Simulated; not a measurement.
# TePtSe monolayer, Janus: phonon inputs changed

Wanted: the effect of changed and faulty phonon settings on TePtSe monolayer, Janus.

Main program and level: unnamed code; DFT PBEsol, scalar-relativistic, plane waves, PAW.

### 1. Starting point

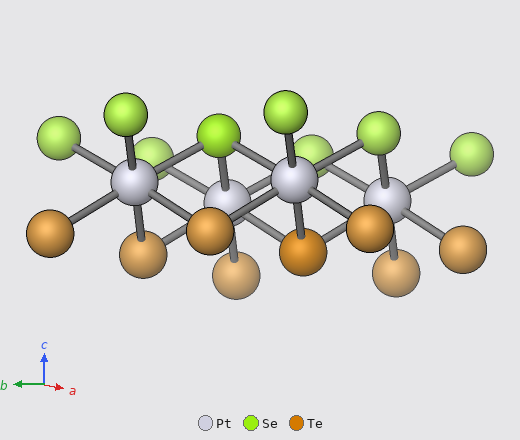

The starting structure, seen from a free direction (platinum light grey, selenium green, tellurium orange). Some periodic images of atoms are drawn too.

The cell holds 3 atoms: 1 Pt, 1 Se and 1 Te. Cell: a = 3.841 Å, b = 3.841 Å, c = 30.000 Å, α = 90.0°, β = 90.0°, γ = 120.0°. Vacuum lies along c.

### 2. Zone-centre response

The cell comes from relaxations at this level that are not shown. The zone centre comes first: it holds the modes that light can see, as far as symmetry allows. The response to a homogeneous field gives the Born charges and the dielectric tensor, and its change with displacement the Raman tensors.

input.yaml reads:

```yaml
crystal:
  lattice:
    - [3.8405922581, 0.0, 0.0]
    - [-1.9202961291, 3.3260504611, 0.0]
    - [0.0, 0.0, 30.0]
  atoms:
    - { symbol: Pt, position: [0.0, 0.0, 0.3336110262] }
    - { symbol: Se, position: [0.3333333333, 0.6666666667, 0.3760500327] }
    - { symbol: Te, position: [0.6666666667, 0.3333333333, 0.2870056078] }
  periodic: [true, true, false]
kpoints:
  mp_grid: { grid: [9, 9, 1] }
hamiltonian:
  xc: pbesol
scf:
  occupations: { method: fixed }
output:
  eigenvalues: true
phonons:
  method: dfpt
  dielectric: true
  raman: true
```

On the command line:

```bash
$ dft run input.yaml --threads 8 --pin off --max-ram 14336MiB --backend cpu --events-out ev --progress --plain --runs-dir out
```

Numbers of over 12 decimals in the logs are rounded to 6 here.

The program printed:

```text
Warning: phonons.dielectric: true without phonons.rigid_motions: the static dielectric tensor ε⁰ will be withheld (ε∞, Z* and the rows of modes are given); for a crystal or a slab, whose only rigid motions are the translations, set phonons.rigid_motions: translations
Engine: dft, aarch64-unknown-linux-gnu
Pseudopotentials: kind: paw
Pseudopotential: Pt, paw, valence charge 18, recommended cutoff 420 eV (normal), Pt.paw
Pseudopotential: Se, paw, valence charge 16, recommended cutoff 420 eV (normal), Se.paw
Pseudopotential: Te, paw, valence charge 16, recommended cutoff 420 eV (normal), Te.paw
Functional definition: PBEsol
  exchange = pbesol_x
  correlation = pbesol_c
Crystal: 3 atoms, lattice volume = 383.220 Å³
Basis set: ecut = 420 eV, 7493 PW (Γ), exchange–correlation on 54×54×432 points (8 copies of the dense FFT grid, shifted against one another)
Bands: 30, of which v1, the nominal top of the filled ones, is band 25 counted from 1 (24 counted from 0)
Symmetry: 6 space group operations
k-points: 25 of 81 (irreducible under 2 space group operations, time reversal used)
Non-local potential: Pt, projectors of the file, l = 0: 3, l = 1: 2, l = 2: 2, l = 3: 1
Non-local potential: Se, projectors of the file, l = 0: 2, l = 1: 2, l = 2: 3, l = 3: 1
Non-local potential: Te, projectors of the file, l = 0: 2, l = 1: 2, l = 2: 2, l = 3: 2
PAW form: soft (Blöchl's): semilocal exchange-correlation on the pseudo side does not see the compensation charge
PAW frozen core: Pt, regenerated for the run's functional, and the local potential with it (the file was generated under x = pbe(κ = 0.804, μ = 0.219515), c = pbe(β = 0.066725))
PAW frozen core: Se, regenerated for the run's functional, and the local potential with it (the file was generated under x = pbe(κ = 0.804, μ = 0.219515), c = pbe(β = 0.066725))
PAW frozen core: Te, regenerated for the run's functional, and the local potential with it (the file was generated under x = pbe(κ = 0.804, μ = 0.219515), c = pbe(β = 0.066725))
PAW one-centre angular grid: Pt, 590 points (default); XC on 64 Gauss nodes
PAW one-centre angular grid: Se, 590 points (default); XC on 64 Gauss nodes
PAW one-centre angular grid: Te, 590 points (default); XC on 64 Gauss nodes
Initial density: superposition of atomic densities (neutral atoms: chi_scale 0, normalization atom), corrected by the library's trained network
Initial wavefunctions: pseudopotential atomic-orbital guess
Functional: x = pbesol(κ = 0.804, μ = 0.123457), c = pbesol(β = 0.046)
SCF iter   1: F=—  HF=-24710.487771 eV  |F-HF|=—  |Δ(HF+E_count)|=         —  Δρ=1.98e-3  dr2=2.45e-2  ethr=1.77e-3  ⟨swp⟩=7.6  Hψ=3667  notcnv=0  defer=75
preconditioner: auto → Resta (q_TF=auto, 1.943 Å⁻¹)  ε∞=2.0  [insulator: Δε(μ)=1.040 eV  Ē_g=8.951 eV  n_scr=48 (ndim 8)  ℏωp=8.9 eV  f_vac=0.783  ε∞_Penn≈2.0  vacuum switching on, ρ_ref=5.8e-3 e/Å³]
SCF iter   2: F=—  HF=-24710.486094 eV  |F-HF|=—  |Δ(HF+E_count)|=   1.68e-3  Δρ=1.36e-3  dr2=6.77e-2  ethr=4.91e-5  ⟨swp⟩=4.9  Hψ=2036  notcnv=0  defer=75
SCF iter   3: F=—  HF=-24710.481836 eV  |F-HF|=—  |Δ(HF+E_count)|=   4.26e-3  Δρ=7.57e-4  dr2=1.73e-2  ethr=4.91e-5  ⟨swp⟩=4.0  Hψ=1115  notcnv=0  defer=75
SCF iter   4: F=—  HF=-24710.480776 eV  |F-HF|=—  |Δ(HF+E_count)|=   1.06e-3  Δρ=4.00e-4  dr2=9.30e-4  ethr=3.47e-5  ⟨swp⟩=2.6  Hψ=951  notcnv=0  defer=75
SCF iter   5: F=—  HF=-24710.480698 eV  |F-HF|=—  |Δ(HF+E_count)|=   7.80e-5  Δρ=1.44e-4  dr2=5.36e-5  ethr=1.86e-6  ⟨swp⟩=3.0  Hψ=1159  notcnv=0  defer=75
SCF iter   6: F=—  HF=-24710.480757 eV  |F-HF|=—  |Δ(HF+E_count)|=   5.86e-5  Δρ=3.02e-5  dr2=2.20e-6  ethr=1.07e-7  ⟨swp⟩=3.2  Hψ=1334  notcnv=0  defer=75
SCF iter   7: F=—  HF=-24710.480870 eV  |F-HF|=—  |Δ(HF+E_count)|=   1.13e-4  Δρ=8.50e-6  dr2=2.33e-7  ethr=4.39e-9  ⟨swp⟩=2.9  Hψ=1574  notcnv=0  defer=75
SCF iter   8: F=—  HF=-24710.480870 eV  |F-HF|=—  |Δ(HF+E_count)|=   6.29e-7  Δρ=1.61e-6  dr2=1.36e-8  ethr=4.66e-10  ⟨swp⟩=4.0  Hψ=1716  notcnv=0  defer=75
SCF iter   9: F=—  HF=-24710.480870 eV  |F-HF|=—  |Δ(HF+E_count)|=   4.06e-8  Δρ=6.17e-7  dr2=1.20e-9  ethr=2.72e-11  ⟨swp⟩=2.6  Hψ=1361  notcnv=0  defer=75
SCF iter  10: F=—  HF=-24710.480870 eV  |F-HF|=—  |Δ(HF+E_count)|=   9.27e-9  Δρ=1.75e-7  dr2=1.75e-10  ethr=2.39e-12  ⟨swp⟩=3.1  Hψ=1539  notcnv=0  defer=75
SCF iter  11: F=-24710.480870 eV  HF=-24710.480870 eV  |F-HF|=8.00e-11  |Δ(HF+E_count)|=  8.29e-10  Δρ=5.88e-8  dr2=3.83e-11  ethr=1.00e-12  ⟨swp⟩=29.9  Hψ=7636  notcnv=0
SCF 1 converged in 11 iterations: F = -24710.480870 eV  dr2 = 3.83e-11
  greatest PAW one-centre occupation: 1.000 electrons in one spin orbital (limit 2), on the Pt atom at site 0 (counted from 0), in its partial waves of l = 0
NSCF: frozen V_eff on 2 k-points
DFPT response loops at Γ: preconditioner auto → none (the input reference at scf.mixing.eps_inf says where Resta's filter doesn't serve); β = 0.50; Broyden in place of MSR1
── the response to a field inside a basis, on 16×16×2 k-points: an SCF that follows is theirs, and a resumed run solves both again ──
Bands: 26, of which v1, the nominal top of the filled ones, is band 25 counted from 1 (24 counted from 0)
k-points: 136
Initial density: handed on by an earlier stage of this run
Initial wavefunctions: pseudopotential atomic-orbital guess (no wavefunctions were taken with the density)
Eigensolver: Dense (136 Hₖ)
SCF iter   1: F=—  HF=-24710.465834 eV  |F-HF|=—  |Δ(HF+E_count)|=         —  Δρ=9.83e-5  dr2=1.10e-5  ethr=1.00e-1
preconditioner: auto → Resta (q_TF=auto, 1.943 Å⁻¹)  ε∞=3.0  [insulator: Δε(μ)=1.024 eV  Ē_g=6.257 eV  n_scr=48 (ndim 8)  ℏωp=8.9 eV  f_vac=0.783  ε∞_Penn≈3.0  vacuum switching on, ρ_ref=2.8e-3 e/Å³]
SCF iter   2: F=—  HF=-24710.465836 eV  |F-HF|=—  |Δ(HF+E_count)|=   1.87e-6  Δρ=4.95e-5  dr2=4.96e-6  ethr=2.19e-8
SCF iter   3: F=—  HF=-24710.465838 eV  |F-HF|=—  |Δ(HF+E_count)|=   1.59e-6  Δρ=2.43e-5  dr2=1.17e-5  ethr=9.93e-9
SCF iter   4: F=—  HF=-24710.465837 eV  |F-HF|=—  |Δ(HF+E_count)|=   6.73e-7  Δρ=5.22e-6  dr2=1.72e-7  ethr=9.93e-9
SCF iter   5: F=—  HF=-24710.465837 eV  |F-HF|=—  |Δ(HF+E_count)|=   5.87e-8  Δρ=2.63e-6  dr2=5.97e-8  ethr=3.43e-10
SCF iter   6: F=—  HF=-24710.465837 eV  |F-HF|=—  |Δ(HF+E_count)|=   2.11e-8  Δρ=1.04e-6  dr2=5.51e-9  ethr=1.19e-10
SCF iter   7: F=—  HF=-24710.465837 eV  |F-HF|=—  |Δ(HF+E_count)|=   3.35e-8  Δρ=2.35e-7  dr2=4.94e-10  ethr=1.10e-11
SCF iter   8: F=-24710.465837 eV  HF=-24710.465837 eV  |F-HF|=1.89e-10  |Δ(HF+E_count)|=   3.17e-9  Δρ=7.90e-8  dr2=3.67e-11  ethr=1.00e-12
SCF 1 converged in 8 iterations: F = -24710.465837 eV  dr2 = 3.67e-11
DFPT response loops at Γ: mixed as the last ones told, above
DFPT response loops at Γ: mixed as the last ones told, above
SCF converged after 11 iterations
Free energy (F): -24710.480870 eV
Harris-Foulkes:  -24710.480870 eV  (|F-HF|=8.00e-11)
Internal energy: -24710.480870 eV  (E = F + TS)
E sigma→0 (E₀):  -24710.480870 eV
Fermi energy:    -5.243148 eV
--- Per-component energies (eV) ---
  E_band       = -1725.097526
  E_kinetic    = 937.868015
  E_local      = -114455.844898  (includes V_loc(G=0)·N_el)
  E_nonlocal   = -697.419090
  E_hartree    = 56725.332642
  E_xc         = -487.080049
  E_vxc        = -504.691447  (∫ρ·V_xc dr)
  E_paw        = -15769.993097  (= ΣΔE_a)
  E_vpaw       = -455.674811  (= ΣTr[D̂ρ^β])
  E_aug_tail   = -0.000606  (compensation charges beyond the density's cutoff)
  E_ewald      = 49034.985967
  E_core_change = 1.670247  (= ΣΔE_core)
  E_smearing   = -0.000000  (= −TS)
  E_closure    = -0.000000  (closes the sum)
  Σ components = -24710.480870   (vs F -24710.480870, Δ=0.00e0)
--- Band table (eV; the first three rows and the last of 25) ---
  k-point 0: bands = [... 21 lower, -6.9556, -5.8394, -5.2431, -5.2431, -2.4358, -2.4358, -1.3501 (-1.3503°), -0.3730, ... 1 higher]
  k-point 1: bands = [... 21 lower, -7.2187, -5.7507, -5.4359, -5.3097, -3.3214, -2.6473, -0.9471 (-0.9477°), -0.0472, ... 1 higher]
  k-point 2: bands = [... 21 lower, -7.7125, -6.0685, -5.6657, -5.4486, -4.2164, -2.8795, -0.3552 (-0.3555°), -0.2657, ... 1 higher]
  k-point 24: bands = [... 21 lower, -7.9001, -7.1169, -6.8999, -5.7461, -4.1666, -3.3176, -0.0258 (-0.0258°), 0.7489, ... 1 higher]
  ° read free of the cell's end (the report's vacuum.weakly_bound_levels)
--- Phonons (Γ-DFPT): 6 representative perturbations + reference, on 25 of 81 k-points (Σ response iterations 26) ---
  k mesh reduced under 2 symmetry operations, with k and −k counted as one. Each operation leaves every solved perturbation unchanged. A smaller set is not considered because the run solves the response to a homogeneous field
  ASR residual: 7.911e-5 → 0.000e0 eV/Å²; symmetrization residual: 4.415e-5 eV/Å²
  ASR residual per site (eV/Å²): 7.91e-5 7.51e-5 5.91e-5
  Γ frequencies (cm⁻¹): 0.00 0.00 0.00 151.62 151.62 173.51 198.57 198.57 209.46
  ε∞ (high-frequency dielectric tensor):
        5.106674    -0.000000     0.000000
        0.000000     5.106674    -0.000000
        0.000000    -0.000000     1.172671
  α∞ (the layer's polarisability for a field applied outside it; Å, Gaussian; ε∞ is over the cell's 30.000 Å):
        9.803961    -0.000000     0.000000
        0.000000     9.803961    -0.000000
        0.000000    -0.000000     0.412222
  ε⁰ (static dielectric tensor): not given — the deck does not say what the cell's rigid motions are, and on a molecule in a box or a wire the rigid rotations would enter the sum over the modes at Γ. For a crystal or a slab, whose only rigid motions are the translations, set phonons.rigid_motions: translations.
  Born effective charges Z* (e; rows j = field, columns β = displacement):
    site 0:
         1.80161    0.00000    0.00000
         0.00000    1.80161   -0.00000
         0.00000   -0.00000   -0.04405
    site 1:
        -1.69510   -0.00000   -0.00000
        -0.00000   -1.69510    0.00000
        -0.00000    0.00000    0.01152
    site 2:
        -0.10650   -0.00000   -0.00000
        -0.00000   -0.10650    0.00000
        -0.00000    0.00000    0.03254
  Z* charge neutrality: 1.578e-3 e pre-enforcement
  solved inside a basis spanned on kpoints, on 16×16×2 k-points transformed towards the longest dipole: ε∞ is read to err by 2.0e-2, Z* by 2.0e-2 e (field_mesh: kpoints solves on kpoints); Z* is corrected for what the basis lacks
  Raman tensors (in the event stream and the table raman_tensors.tsv): an entry may err by 2.0e1 Å², one of the second-order susceptibility by 1.0e1 pm/V (basis, points and sum rule); their sum over the sites missed zero by 1.153e-3 Å² ahead of its enforcement
  optical modes at Γ without the LO–TO term, one row a degenerate level:
      ω (cm⁻¹)  modes    IR ((D/Å)²/amu)  static Raman (Å⁴/amu)  depolarisation
        151.62      2             0.5209              2697.2621           0.750
        173.51      1             0.0002                96.8751           0.104
        198.57      2             1.9298                 3.0128           0.750
        209.46      1             0.0003              2992.2399           0.127
```

Elapsed: 12 min, on 8 threads of Arm Neoverse V2, shared host; peak memory 4.1 GiB; 88 min of CPU time.

Reading the cycles: dr2 is the Hartree energy of the density residual (eV), the measure of convergence; HF is the Harris–Foulkes estimate of the energy, which meets the free energy F at convergence.

This step gave:

| Property | Result |
| --- | --- |
| gap on the k-mesh | 1.024 eV |
| sum-rule residual before enforcement | 7.91e-5 eV/Å² |
| miss of the charge sum rule | 0.001578 e |
| estimated error of the dielectric tensor | 0.01964 |
| estimated error of the Born charges | 0.02012 e |
| point group | 3m |
| area per atom | 4.258 Å² |
| highest optical mode at the zone centre (no LO-TO term) | 209.5 cm⁻¹ |
| lowest optical zone-centre mode | 151.6 cm⁻¹ |
| largest Born charge (third of the trace) | 1.186 e |

Without the LO-TO term. Patterns of degenerate modes are one choice out of their space. The modes at Γ (shares of kinetic energy by element, %):

| mode | frequency (cm⁻¹) | symmetry | Pt % | Se % | Te % |
| --- | --- | --- | --- | --- | --- |
| 1 | 0.0 | acoustic | 49 | 20 | 32 |
| 2 | 0.0 | acoustic | 49 | 20 | 32 |
| 3 | 0.0 | acoustic | 49 | 20 | 32 |
| 4 | 151.6 | E | 2 | 47 | 51 |
| 5 | 151.6 | E | 2 | 47 | 51 |
| 6 | 173.5 | A1 | 10 | 26 | 63 |
| 7 | 198.6 | E | 49 | 33 | 17 |
| 8 | 198.6 | E | 49 | 33 | 17 |
| 9 | 209.5 | A1 | 41 | 54 | 5 |

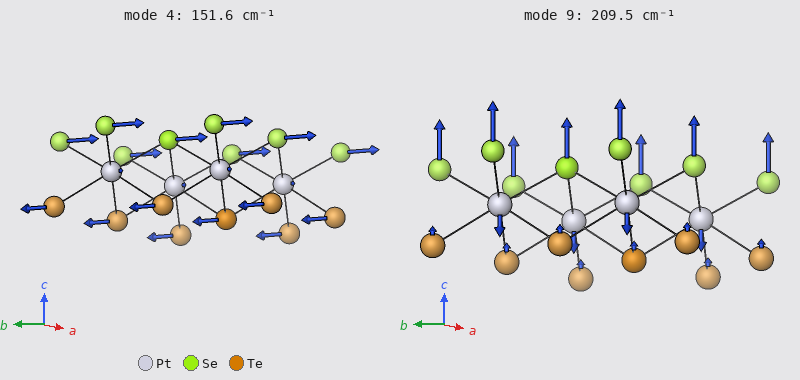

Displacement patterns of modes 4 and 9 at Γ; arrows are exaggerated. Some periodic images of atoms are drawn too.

Before it was imposed, the acoustic sum rule was missed by 7.9e-5 eV/Å² and the charge sum rule by 0.0016 e. Small misses are needed for a sound result but don't prove that mesh and cutoff are converged. The lowest optical mode is real, 152 cm⁻¹.

### 3. The dispersion

Stability and thermal properties need the whole zone. Linear response on a 3×3×1 q mesh gives force constants as far as a supercell of that size would, and the tensors from the zone-centre run are typed in so that the long-range dipole term is interpolated apart.

input.yaml, the sections that differ from step 2:

```yaml
phonons:
  method: dfpt
  qmesh: [3, 3, 1]
  temperatures: { t_max: 1000, t_step: 50 }
  qpath:
    path:
      - [0.0, 0.0, 0.0]
      - [0.5, 0.0, 0.0]
      - [0.33333333, 0.33333333, 0.0]
      - [0.0, 0.0, 0.0]
    npoints: 10
  isolated: true
  non_analytic_term:
    high_frequency_dielectric_tensor: [[5.1067, 0.0, 0.0], [0.0, 5.1067, 0.0], [0.0, 0.0, 1.1727]]
    born_effective_charges:
      - { species: Pt, tensor: [[1.8016, 0.0, 0.0], [0.0, 1.8016, 0.0], [0.0, 0.0, -0.0441]] }
      - { species: Se, tensor: [[-1.6951, 0.0, 0.0], [0.0, -1.6951, 0.0], [0.0, 0.0, 0.0115]] }
      - { species: Te, tensor: [[-0.1065, 0.0, 0.0], [0.0, -0.1065, 0.0], [0.0, 0.0, 0.0325]] }
    source: "zone-centre run at this cell"
# crystal, kpoints, hamiltonian, scf, output: as in step 2
```

The program printed:

```text
Warning: phonons: the dynamical matrix that this run interpolates holds no multipole term above the dipole-dipole one, and a site of this crystal is no centre of inversion, so its interpolated transverse optical and acoustic branches and sound speeds can stay off near Gamma, and the density of states and the thermodynamics with them. What a run solves at a wave vector of phonons.qpoints, Gamma apart, where the deck admits one, is free of this, and under fd what a larger phonons.supercell samples
[...]
Crystal: 3 atoms, lattice volume = 383.220 Å³
Basis set: ecut = 420 eV, 7493 PW (Γ), exchange–correlation on 54×54×432 points (8 copies of the dense FFT grid, shifted against one another)
Bands: 30, of which v1, the nominal top of the filled ones, is band 25 counted from 1 (24 counted from 0)
Symmetry: 6 space group operations
k-points: 12 of 81 (time reversal used)
[...]
SCF iter   1: F=—  HF=-24710.489617 eV  |F-HF|=—  |Δ(HF+E_count)|=         —  Δρ=1.98e-3  dr2=2.44e-2  ethr=1.77e-3  ⟨swp⟩=7.4  Hψ=1729  notcnv=0  defer=36
[...]
SCF iter  13: F=-24710.480870 eV  HF=-24710.480870 eV  |F-HF|=7.28e-12  |Δ(HF+E_count)|=  7.28e-12  Δρ=1.65e-8  dr2=3.88e-12  ethr=1.00e-12  ⟨swp⟩=7.2  Hψ=1795  notcnv=0
SCF 1 converged in 13 iterations: F = -24710.480870 eV  dr2 = 3.88e-12
[...]
NSCF: frozen V_eff on 12 k-points
[...]
DFPT response loops at q = (0, 0, 0) (fractional): preconditioner auto → none (the input reference at scf.mixing.eps_inf says where Resta's filter doesn't serve); β = 0.50; Broyden in place of MSR1
[...]
SCF converged after 13 iterations
Free energy (F): -24710.480870 eV
[...]
Internal energy: -24710.480870 eV  (E = F + TS)
E sigma→0 (E₀):  -24710.480870 eV
Fermi energy:    -5.243146 eV
[...]
--- Band table (eV; the first three rows and the last of 12) ---
  k-point 0: bands = [... 21 lower, -6.9556, -5.8394, -5.2431, -5.2431, -2.4358, -2.4358, -1.3501 (-1.3503°), -0.3730, ... 1 higher]
  k-point 1: bands = [... 21 lower, -7.2187, -5.7507, -5.4359, -5.3097, -3.3214, -2.6473, -0.9471 (-0.9477°), -0.0472, ... 1 higher]
  k-point 2: bands = [... 21 lower, -7.7125, -6.0685, -5.6657, -5.4486, -4.2164, -2.8795, -0.3552 (-0.3555°), -0.2657, ... 1 higher]
  k-point 11: bands = [... 21 lower, -8.2714, -7.5976, -6.7081, -6.5284, -4.2191, -3.4367, -0.1428, 1.6209, ... 1 higher]
  ° read free of the cell's end (the report's vacuum.weakly_bound_levels)
--- Phonons (Γ-DFPT): 6 representative perturbations + reference (Σ response iterations 27) ---
  ASR residual: 5.293e-5 → 0.000e0 eV/Å²; symmetrization residual: 4.545e-5 eV/Å²
  ASR residual per site (eV/Å²): 5.29e-5 1.44e-5 4.56e-5
  Γ frequencies (cm⁻¹): 0.00 0.00 0.00 151.62 151.62 173.51 198.57 198.57 209.46
--- Phonons (arbitrary-q DFPT): 3 irreducible q on the 3×3×1 mesh ---
  q = [0.0000, 0.0000, 0.0000] (star 1, of the zone-centre solve; hermiticity 5.98e-6, symmetrization 1.47e-10): -0.00 0.00 0.00 151.62 151.62 173.51 198.57 198.57 209.46
  q = [0.0000, 0.3333, 0.0000] (star 6, 9 solved perturbations on 45 of 81 k-point pairs; hermiticity 2.12e-6, symmetrization 5.05e-10): 47.03 67.01 103.45 151.58 164.81 179.88 190.34 192.65 201.17
  q = [0.3333, 0.3333, 0.0000] (star 2, 6 solved perturbations in 192 linear systems a pass and spin channel, the states on 45 of 81 k-point pairs; hermiticity 2.02e-6, symmetrization 9.15e-7): 64.68 111.38 117.87 157.17 157.53 179.12 181.26 189.72 194.33
  sum rule: each row above includes the acoustic sum rule's correction from the zone centre's row sums; it moved no ω² by more than (0.31 cm⁻¹)²
  mesh force constants: q→R imaginary residual 0.00e0; ASR residual 5.293e-5 → 0.000e0 eV/Å²; symmetrization residual 1.776e-14 eV/Å²
  interpolated dispersion: 31 rows × 9 modes
  density of states and harmonic sums: on the 21×21×1 q-mesh, interpolated from the force constants of a 3×3×1 supercell (with the dipole–dipole term of supplied tensors)
  largest difference from the sums on the solved wave vectors: F 7.00e-2 eV, S 8.76e-5 and C_V 1.76e-5 eV/K
  zero-point energy: 0.079909 eV/cell   skipped modes (ω ≤ 0): 10, of them read as no rigid motion or as one in doubt: 7 (1.224e-1 modes/cell left out, lowest -10.59 cm⁻¹)   left out of the sums: 1.44e-2 of the cell's modes: C_V's classical limit lies that fraction below 3 k_B per atom; for a crystal, a wire or a layer, F and S can be off by more, and a phonons.interpolated_qmesh denser along its periods is the remedy for the sampling
```

Run time: 2.4 min. Hardware: 8 threads; peak memory 2.2 GiB; 18 min of CPU time.

Numbers from this step:

| Item | Value |
| --- | --- |
| sum-rule residual before enforcement | 5.29e-5 eV/Å² |
| lowest frequency on the path | -10.66 cm⁻¹ |
| highest frequency on the path or at a solved wavevector | 209.5 cm⁻¹ |
| lowest mode on the q mesh (acoustic modes at Γ apart) | 47.03 cm⁻¹ |

Frequencies (cm⁻¹) solved at each irreducible wavevector; negative means imaginary. Frequencies by wavevector, by row:

| q in reciprocal lattice units | star | mode 1 | mode 2 | mode 3 | mode 4 | mode 5 | mode 6 | mode 7 | mode 8 | mode 9 |
| --- | --- | --- | --- | --- | --- | --- | --- | --- | --- | --- |
| 0 0 0 | 1 | 0 | 0 | 0 | 151.6 | 151.6 | 173.5 | 198.6 | 198.6 | 209.5 |
| 0 0.3333 0 | 6 | 47 | 67 | 103.5 | 151.6 | 164.8 | 179.9 | 190.3 | 192.7 | 201.2 |
| 0.3333 0.3333 0 | 2 | 64.7 | 111.4 | 117.9 | 157.2 | 157.5 | 179.1 | 181.3 | 189.7 | 194.3 |

Symmetry leaves 3 wavevectors to solve. The lowest mode among them, the acoustic zeros apart, lies at q = (0, 0.333, 0) and is real, 47.0 cm⁻¹. Between them the interpolated path dips to 11i cm⁻¹.

[end of part 1 of 2]

[Logs are printed without paths, hosts, clocks, repeated set-up lines and the standing remarks that a program may print on its own settings, such as how far it seeks lower states.]

[Hosts, paths, dates, database ids (printed as entryN), source tags and the programs' standing remarks are cut or masked in the printed files.]
